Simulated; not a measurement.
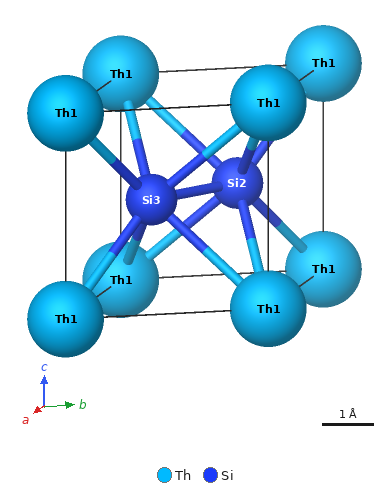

The structure as given in the input (ball-and-stick view of the cell of the calculation, seen at an oblique angle; atoms are numbered from 1 in the order of the input). Near neighbours in the crystal (not all of them lie inside the picture): Th has 12 Si at 3.16 Å; Si has 3 Si at 2.39 Å and 6 Th at 3.16 Å.

## Geometry relaxation of ThSi2

The run: geometry relaxation of ThSi2 (3 atoms in the cell). Method and program: DFT PBE, scalar-relativistic, plane waves, PAW, no spin polarisation.

The structure was built on a prototype by a generator; it need not be a known phase. Figures and captions count atoms from 1; the log counts them from 0 in places.

## Input file
```yaml
crystal:
  lattice:
    - [4.1312090705, 0.0, 0.0]
    - [-2.0656045353, 3.5777320034, 0.0]
    - [0.0, 0.0, 4.1368934591]
  atoms:
    - { symbol: Th, position: [0.0, 0.0, 0.0] }
    - { symbol: Si, position: [0.3333333333, 0.6666666667, 0.5] }
    - { symbol: Si, position: [0.6666666667, 0.3333333333, 0.5] }
basis:
  ecutwfc: 420
kpoints:
  mp_grid: { grid: [12, 12, 10] }
hamiltonian:
  xc: pbe
scf:
  occupations: { method: gaussian, width: 0.1 }
output:
  forces: true
  stress: true
  eigenvalues: true
relax:
  adjacent_minimum: "off"
  f_tol: 0.005
  max_steps: 40
  cell: { stress_tol: 0.05, fix: [volume] }
checkpoint:
  read: start.run
  write: ck
  compress: false
  write_wavefunctions: false
  write_every: 100000
```

Run on 2 threads of Arm Neoverse V1, 24 GiB of memory available, shared host.

Launch command:
```bash
dft run input.yaml --threads 2 --pin off --max-ram 5632MiB --backend cpu --events-out ev --progress --plain --runs-dir out
```

## Output
```
Engine: dft, aarch64-unknown-linux-gnu
Pseudopotentials: kind: paw
Pseudopotential: Th, paw, valence charge 12, recommended cutoff 420 eV (normal), Th.paw
Pseudopotential: Si, paw, valence charge 4, recommended cutoff 420 eV (normal), Si.paw
Functional definition: PBE
  parameter kappa = 0.804
  parameter beta = 0.06672455060314922
  exchange = pbe_x(kappa = kappa, mu = beta*pi^2/3)
  correlation = pbe_c(beta = beta)
Crystal: 3 atoms, lattice volume = 61.145 Å³
Basis set: ecut = 420 eV, 1177 PW (Γ), exchange–correlation on 60×60×60 points (8 copies of the dense FFT grid, shifted against one another)
Bands: 14, of which v1, the nominal top of the filled ones, is band 10 counted from 1 (9 counted from 0)
Symmetry: 24 space group operations
Space group: P6/mmm (ITA 191), of the structure as read, at distance tolerance 3.9e-5 Å
k-points: 114 of 1440
Non-local potential: Th, projectors of the file, l = 0: 3, l = 1: 2, l = 2: 2, l = 3: 3
Non-local potential: Si, projectors of the file, l = 0: 2, l = 1: 2, l = 2: 2
PAW form: soft (Blöchl's): semilocal exchange-correlation on the pseudo side does not see the compensation charge
PAW one-centre angular grid: Th, 590 points (default); XC on 64 Gauss nodes
PAW one-centre angular grid: Si, 110 points (default); XC on 64 Gauss nodes
Initial density: read from a saved state, or passed on in memory by an earlier SCF of this step, an earlier step, the calling program or the single point that the run made first
Initial wavefunctions: pseudopotential atomic-orbital guess
Functional: x = pbe(κ = 0.804, μ = 0.2195149727645171), c = pbe(β = 0.06672455060314922)
iter 1 solved again at ethr=1.40e-5 eV; its pass at ethr=3.10e-3 eV (dr2=2.81e-3 eV) is discarded
SCF iter   1: F=—  HF=-14507.147644 eV  |F-HF|=—  |Δ(HF+E_count)|=         —  Δρ=1.37e-3  dr2=2.53e-3  ethr=1.40e-5  ⟨swp⟩=2.0  Hψ=22985  notcnv=0
automatic band count: the SCF goes on with 18 bands, as 14 were too few: the levels above may hold too much charge
preconditioner: auto → none  [metal: Δε(μ)=0.005 eV  Ē_g=10.983 eV  σ=0.100 eV  W_gap=0.03  n_scr=8 (ndim 8)  ℏωp=20.1 eV  f_vac=0.000  D(μ)=1.73/eV (n_scr^D=8)]
SCF iter   2: F=—  HF=-14507.146769 eV  |F-HF|=—  |Δ(HF+E_count)|=   8.75e-4  Δρ=4.50e-4  dr2=7.36e-5  ethr=1.26e-5  ⟨swp⟩=2.2  Hψ=2846  notcnv=0
SCF iter   3: F=—  HF=-14507.146733 eV  |F-HF|=—  |Δ(HF+E_count)|=   3.58e-5  Δρ=1.81e-4  dr2=1.58e-5  ethr=3.68e-7  ⟨swp⟩=2.6  Hψ=3205  notcnv=0
SCF iter   4: F=—  HF=-14507.146734 eV  |F-HF|=—  |Δ(HF+E_count)|=   1.23e-6  Δρ=9.09e-5  dr2=1.14e-5  ethr=7.88e-8  ⟨swp⟩=2.0  Hψ=2839  notcnv=0
SCF iter   5: F=—  HF=-14507.146731 eV  |F-HF|=—  |Δ(HF+E_count)|=   2.74e-6  Δρ=1.65e-5  dr2=1.02e-7  ethr=5.72e-8  ⟨swp⟩=2.2  Hψ=2683  notcnv=0
SCF iter   6: F=-14507.146731 eV  HF=-14507.146731 eV  |F-HF|=9.35e-10  |Δ(HF+E_count)|=   2.74e-8  Δρ=1.90e-6  dr2=2.32e-9  ethr=5.00e-10  ⟨swp⟩=5.3  Hψ=8204  notcnv=0
SCF 1 converged in 6 iterations: F = -14507.146731 eV  dr2 = 2.32e-9
  greatest PAW one-centre occupation: 0.978 electrons in one spin orbital (limit 2), on the Th atom at site 0 (counted from 0), in its partial waves of l = 0
relax step   1: F+E_penalty+E_count = -14507.14673148 eV  Δ(F+E_penalty+E_count) = +0.000e0 eV  max|allowed force component| = 1.542e-16 eV/Å  Δτ_max = 0.0000 Å  P = +0.579 GPa  Ω = 61.145 Å³  fix = [volume]  reactions: volume +0.579 GPa  (6 SCF iters, dr2 threshold 1.00e-7 eV, accepted)
Bands: 18, of which v1, the nominal top of the filled ones, is band 10 counted from 1 (9 counted from 0)
Initial density: handed on by an earlier stage of this run
Initial wavefunctions: those handed on with the density
iter 1 solved again at ethr=2.77e-7 eV; its pass at ethr=3.10e-3 eV (dr2=5.55e-5 eV) is discarded
SCF iter   1: F=—  HF=-14507.147165 eV  |F-HF|=—  |Δ(HF+E_count)|=         —  Δρ=2.54e-4  dr2=6.13e-5  ethr=2.77e-7  ⟨swp⟩=2.0  Hψ=11812  notcnv=0
preconditioner: auto → none  [metal: Δε(μ)=0.008 eV  Ē_g=10.982 eV  σ=0.100 eV  W_gap=0.04  n_scr=8 (ndim 8)  ℏωp=20.1 eV  f_vac=0.000  D(μ)=1.74/eV (n_scr^D=8)]
SCF iter   2: F=—  HF=-14507.147120 eV  |F-HF|=—  |Δ(HF+E_count)|=   4.46e-5  Δρ=8.98e-5  dr2=3.50e-6  ethr=2.77e-7  ⟨swp⟩=2.5  Hψ=3037  notcnv=0
SCF iter   3: F=—  HF=-14507.147120 eV  |F-HF|=—  |Δ(HF+E_count)|=   2.64e-7  Δρ=3.75e-5  dr2=8.74e-7  ethr=1.50e-9  ⟨swp⟩=6.2  Hψ=9721  notcnv=0
SCF iter   4: F=—  HF=-14507.147120 eV  |F-HF|=—  |Δ(HF+E_count)|=   1.86e-8  Δρ=1.86e-5  dr2=3.61e-7  ethr=1.50e-9  ⟨swp⟩=6.1  Hψ=9194  notcnv=0
SCF iter   5: F=-14507.147120 eV  HF=-14507.147120 eV  |F-HF|=1.50e-9  |Δ(HF+E_count)|=   7.43e-8  Δρ=3.65e-6  dr2=4.56e-9  ethr=1.50e-9  ⟨swp⟩=5.0  Hψ=8305  notcnv=0
SCF 2 converged in 5 iterations: F = -14507.147120 eV  dr2 = 4.56e-9
relax step   2: F+E_penalty+E_count = -14507.14711978 eV  Δ(F+E_penalty+E_count) = -3.883e-4 eV  max|allowed force component| = 1.172e-16 eV/Å  Δτ_max = 0.0000 Å  P = +0.543 GPa  Ω = 61.145 Å³  energy of the carried Pulay correction = -2.909e-6 eV  fix = [volume]  reactions: volume +0.543 GPa  (5 SCF iters, dr2 threshold 3.00e-7 eV, accepted)
iter 1 solved again at ethr=1.00e-8 eV; its pass at ethr=3.10e-3 eV (dr2=2.01e-6 eV) is discarded
SCF iter   1: F=—  HF=-14507.147155 eV  |F-HF|=—  |Δ(HF+E_count)|=         —  Δρ=4.98e-5  dr2=2.22e-6  ethr=1.00e-8  ⟨swp⟩=2.1  Hψ=11254  notcnv=0
preconditioner: auto → none  [metal: Δε(μ)=0.011 eV  Ē_g=10.983 eV  σ=0.100 eV  W_gap=0.06  n_scr=8 (ndim 8)  ℏωp=20.1 eV  f_vac=0.000  D(μ)=1.75/eV (n_scr^D=8)]
SCF iter   2: F=—  HF=-14507.147129 eV  |F-HF|=—  |Δ(HF+E_count)|=   2.58e-5  Δρ=1.83e-5  dr2=1.37e-7  ethr=1.00e-8  ⟨swp⟩=2.4  Hψ=2967  notcnv=0
SCF iter   3: F=—  HF=-14507.147129 eV  |F-HF|=—  |Δ(HF+E_count)|=   4.29e-9  Δρ=7.61e-6  dr2=3.32e-8  ethr=4.49e-11  ⟨swp⟩=5.2  Hψ=6884  notcnv=0
SCF iter   4: F=—  HF=-14507.147129 eV  |F-HF|=—  |Δ(HF+E_count)|=   1.28e-9  Δρ=3.74e-6  dr2=1.58e-8  ethr=4.49e-11  ⟨swp⟩=5.3  Hψ=7028  notcnv=0
SCF iter   5: F=-14507.147129 eV  HF=-14507.147129 eV  |F-HF|=1.82e-11  |Δ(HF+E_count)|=   3.31e-9  Δρ=6.74e-7  dr2=1.98e-10  ethr=4.49e-11  ⟨swp⟩=4.4  Hψ=5983  notcnv=0
SCF 3 converged in 5 iterations: F = -14507.147129 eV  dr2 = 1.98e-10
relax step   3: F+E_penalty+E_count = -14507.14712923 eV  Δ(F+E_penalty+E_count) = -9.444e-6 eV  max|allowed force component| = 2.405e-16 eV/Å  Δτ_max = 0.0000 Å  P = +0.536 GPa  Ω = 61.145 Å³  energy of the carried Pulay correction = -3.453e-6 eV  fix = [volume]  reactions: volume +0.536 GPa  (5 SCF iters, dr2 threshold 8.99e-9 eV, accepted)
Initial wavefunctions: pseudopotential atomic-orbital guess (no wavefunctions were taken with the density)
iter 1 solved again at ethr=3.00e-7 eV; its pass at ethr=3.10e-3 eV (dr2=5.99e-5 eV) is discarded
SCF iter   1: F=—  HF=-14507.147160 eV  |F-HF|=—  |Δ(HF+E_count)|=         —  Δρ=2.74e-6  dr2=8.52e-10  ethr=3.00e-7  ⟨swp⟩=3.2  Hψ=16159  notcnv=0
eigensolver tolerance schedule: the retry pair's looser diagonalisation over-reported the residual by 70341.36 of it (diagonalisation noise at an unbounded share of the residual, at the tolerance the schedule requests for it); recorded, not acted on — ethr = c·dr2/N_el stays at c = 1.0e-1
preconditioner: auto → none  [metal: Δε(μ)=0.011 eV  Ē_g=10.984 eV  σ=0.100 eV  W_gap=0.06  n_scr=8 (ndim 8)  ℏωp=20.1 eV  f_vac=0.000  D(μ)=1.75/eV (n_scr^D=8)]
SCF iter   2: F=—  HF=-14507.147135 eV  |F-HF|=—  |Δ(HF+E_count)|=   2.43e-5  Δρ=1.47e-6  dr2=2.18e-10  ethr=4.26e-12  ⟨swp⟩=3.8  Hψ=4833  notcnv=0
SCF iter   3: F=—  HF=-14507.147135 eV  |F-HF|=—  |Δ(HF+E_count)|=   1.04e-9  Δρ=7.18e-7  dr2=4.41e-11  ethr=1.09e-12  ⟨swp⟩=2.6  Hψ=2832  notcnv=0
SCF iter   4: F=-14507.147135 eV  HF=-14507.147135 eV  |F-HF|=3.64e-12  |Δ(HF+E_count)|=  3.42e-10  Δρ=5.40e-8  dr2=2.05e-12  ethr=1.00e-12  ⟨swp⟩=7.3  Hψ=9609  notcnv=0
SCF 4 converged in 4 iterations: F = -14507.147135 eV  dr2 = 2.05e-12
relax step   4: F+E_penalty+E_count = -14507.14713530 eV  Δ(F+E_penalty+E_count) = -6.077e-6 eV  max|allowed force component| = 2.899e-16 eV/Å  Δτ_max = 0.0000 Å  P = +0.536 GPa  Ω = 61.145 Å³  fix = [volume]  reactions: volume +0.536 GPa  stress off target by 1.20e-3 GPa on what of the cell is left free  SCF on the basis re-selected at this cell (its energy is not comparable with the rows above)  (4 SCF iters)
```

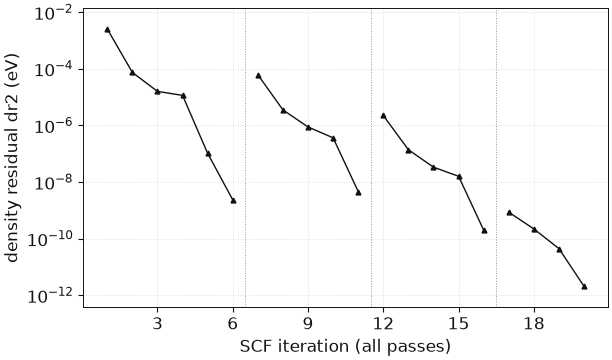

Convergence of the self-consistent field: density residual dr2 against the SCF iteration. The dotted lines part the SCF passes of the relaxation: geometry steps, rejected trials and re-solves on a re-selected basis. The passes take 6, 5, 5 and 4 iterations.

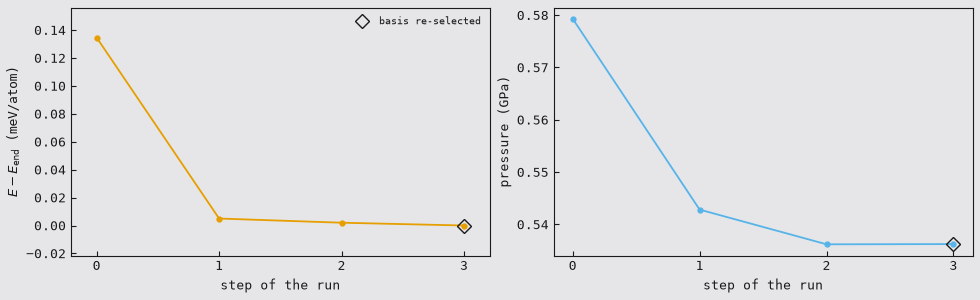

Progress of the relaxation, step by step (the first geometry is step 0 here and step 1 in the log). Over 2 geometry steps the energy falls by 0.1 meV per atom. All forces vanish by symmetry, so only the cell relaxes. Pressure: 0.58 GPa at the start and 0.54 GPa at the end. No atom moves by more than 0.005 Å relative to the cell. Among the contacts that change: Si2–Si3 2.385 → 2.381 Å. The space group stays P6/mmm (No. 191). A last SCF at the same geometry on a re-selected plane-wave basis shifts the energy by next to nothing (0.0 meV per atom). (Atoms are counted from 1 in the order of the input.)

```
basis re-selected at this cell: Δ(F+E_penalty+E_count) = -6.077e-6 eV, ΔP = +0.000 GPa vs the last step (what re-selecting the basis moved, of the pressure what is left beyond the Pulay correction that the steps carried, after the strain that the cell walked since its last selection, with what the two solves' SCF thresholds leave and, on support functions, any second-order correction that the steps lacked; it is no measure of the basis error at this ecutwfc). This SCF's stress stands 1.20e-3 GPa from its target on what of the cell is left free (relax.cell.stress_tol is 5.00e-2 GPa) and its largest allowed force component is 2.90e-16 eV/Å (relax.f_tol is 5.00e-3 eV/Å): within both
SCF converged after 4 iterations
Free energy (F): -14507.147135 eV
Harris-Foulkes:  -14507.147135 eV  (|F-HF|=3.64e-12)
Internal energy: -14507.138408 eV  (E = F + TS)
E sigma→0 (E₀):  -14507.142771 eV
Entropy (-TS):   -0.008728 eV (-2.909 meV/atom)
Fermi energy:    13.246677 eV
--- Per-component energies (eV) ---
  E_band       = 27.324022
  E_kinetic    = 309.975257
  E_local      = -357.617946  (includes V_loc(G=0)·N_el)
  E_nonlocal   = 210.683108
  E_hartree    = 95.021185
  E_xc         = -501.182280
  E_vxc        = -273.789935  (∫ρ·V_xc dr)
  E_paw        = -13074.677038  (= ΣΔE_a)
  E_vpaw       = -51.968825  (= ΣTr[D̂ρ^β])
  E_aug_tail   = 0.000012  (compensation charges beyond the density's cutoff)
  E_ewald      = -1189.340705
  E_smearing   = -0.008728  (= −TS)
  E_closure    = -0.000000  (closes the sum)
  Σ components = -14507.147135   (vs F -14507.147135, Δ=0.00e0)
--- Forces (eV/Å), atoms counted from 1 ---
  atom   1  Th     0.00000000     0.00000000     0.00000000
  atom   2  Si     0.00000000     0.00000000     0.00000000
  atom   3  Si    -0.00000000    -0.00000000     0.00000000
  max |Σ_I F_I| component: 1.85e-17 eV/Å
--- Stress (GPa, compression-positive) ---
        0.535645       0.000000       0.000000
        0.000000       0.535645       0.000000
        0.000000       0.000000       0.537444
  P = ⅓ Tr σ = 0.5362 GPa (5.362 kbar)
--- Band table (eV; the first three rows and the last of 114) ---
  k-point 0: bands = ["-26.1766", "-4.1615", "-3.9745", "-3.9745", "1.4335", "9.7210", "9.7210", "11.1472", "11.1830", "11.2665", "13.5391", "13.5391", "14.9556", "14.9556", "16.0337", "16.0337", "16.1340", "16.3692"]
  k-point 1: bands = ["-26.1752", "-4.2405", "-3.9691", "-3.9691", "1.5915", "9.7683", "9.7683", "10.3089", "11.3384", "11.8973", "13.3021", "13.3021", "14.8298", "14.8298", "15.9752", "15.9752", "16.0680", "16.1348"]
  k-point 2: bands = ["-26.1717", "-4.4335", "-3.9550", "-3.9550", "2.0114", "9.3451", "9.9018", "9.9018", "11.5517", "12.6340", "12.7973", "12.7973", "14.4767", "14.4767", "15.3980", "15.9126", "15.9126", "16.1368"]
  k-point 113: bands = ["-26.1327", "-4.4963", "-4.3671", "-4.3671", "4.2128", "4.2128", "9.3052", "10.9140", "10.9140", "14.0171", "14.4956", "14.4956", "15.1730", "15.5421", "15.5421", "15.8482", "16.6882", "17.2893"]
--- Relaxed structure (3 steps of the walk, 3 accepted, 1 SCFs on fresh bases) ---
  F+E_penalty+E_count = -14507.14713530 eV   max|allowed force component| = 2.899e-16 eV/Å   (the final SCF, on the basis selected at the relaxed cell)
  cell:  # Å, volume = 61.1448 Å³
    - [4.123610130381765, 2.881436481344114e-11, 0.0]
    - [-2.0618050652158364, 3.571151128199062, 0.0]
    - [0.0, 0.0, 4.152154344407836]
  atoms:
    - { symbol: Th, position: [5.574805982765337e-35, -9.569960671916286e-35, 0.0] }
    - { symbol: Si, position: [0.33333333333333337, 0.6666666666666666, 0.49999999999999994] }
    - { symbol: Si, position: [0.6666666666666666, 0.3333333333333333, 0.49999999999999994] }
```

## Trajectory as extended XYZ (Å, eV, eV/Å), 4 frames, from step=1 to step=4
```
3
Lattice="4.1312 0.0000 0.0000 -2.0656 3.5777 0.0000 0.0000 0.0000 4.1369" Properties=species:S:1:pos:R:3:forces:R:3 step=1 energy=-14507.14673 pressure_GPa=0.58
Th    0.0000    0.0000    0.0000    0.0000   0.0000   0.0000
Si    0.0000    2.3852    2.0684    0.0000   0.0000   0.0000
Si    2.0656    1.1926    2.0684    0.0000   0.0000   0.0000
3
Lattice="4.1248 0.0000 0.0000 -2.0624 3.5722 0.0000 0.0000 0.0000 4.1498" Properties=species:S:1:pos:R:3:forces:R:3 step=2 energy=-14507.14712 pressure_GPa=0.54
Th    0.0000    0.0000    0.0000    0.0000   0.0000   0.0000
Si    0.0000    2.3815    2.0749    0.0000   0.0000   0.0000
Si    2.0624    1.1907    2.0749    0.0000   0.0000   0.0000
3
Lattice="4.1236 0.0000 0.0000 -2.0618 3.5712 0.0000 0.0000 0.0000 4.1522" Properties=species:S:1:pos:R:3:forces:R:3 step=3 energy=-14507.14713 pressure_GPa=0.54
Th    0.0000    0.0000    0.0000    0.0000   0.0000   0.0000
Si    0.0000    2.3808    2.0761    0.0000   0.0000   0.0000
Si    2.0618    1.1904    2.0761    0.0000   0.0000   0.0000
3
Lattice="4.1236 0.0000 0.0000 -2.0618 3.5712 0.0000 0.0000 0.0000 4.1522" Properties=species:S:1:pos:R:3:forces:R:3 step=4 energy=-14507.14713 pressure_GPa=0.54
Th    0.0000    0.0000    0.0000    0.0000   0.0000   0.0000
Si    0.0000    2.3808    2.0761    0.0000   0.0000   0.0000
Si    2.0618    1.1904    2.0761    0.0000   0.0000   0.0000
```

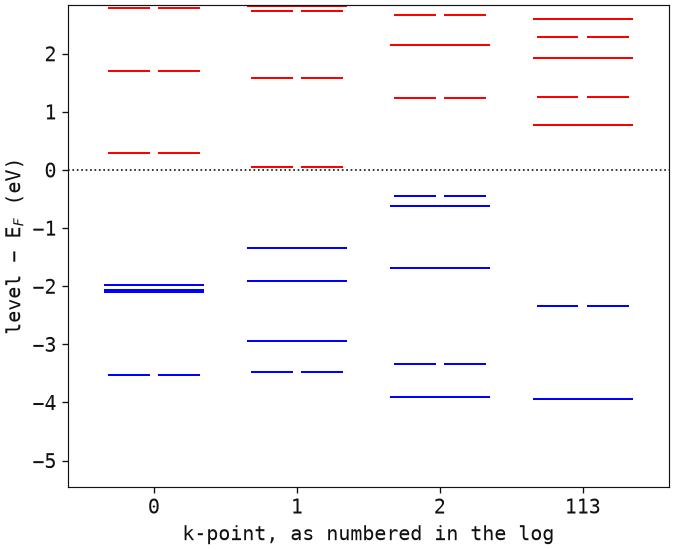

Kohn–Sham levels near the Fermi level (dotted) at the few k-points that the log prints; levels within 0.02 eV of each other stand side by side. The system is metallic on the full mesh.

## Key numbers

```tsv
quantity	value
outcome	converged
space group (tolerance 0.01 Å)	P6/mmm (191)
electrons treated	20
free energy	−14507.1471 eV
Fermi energy	13.247 eV
gap on the k-point mesh	none (metallic)
pressure	0.54 GPa
final volume	61.14 Å³
largest force (length of the vector) at the end	under 0.001 eV/Å
final cell	a = 4.124 Å, b = 4.124 Å, c = 4.152 Å, α = 90.00°, β = 90.00°, γ = 120.00°
wall time	16 s (CPU time 32 s)
peak memory	0.43 GiB
```

## Remarks

Spin–orbit coupling is left out, which matters for Th.
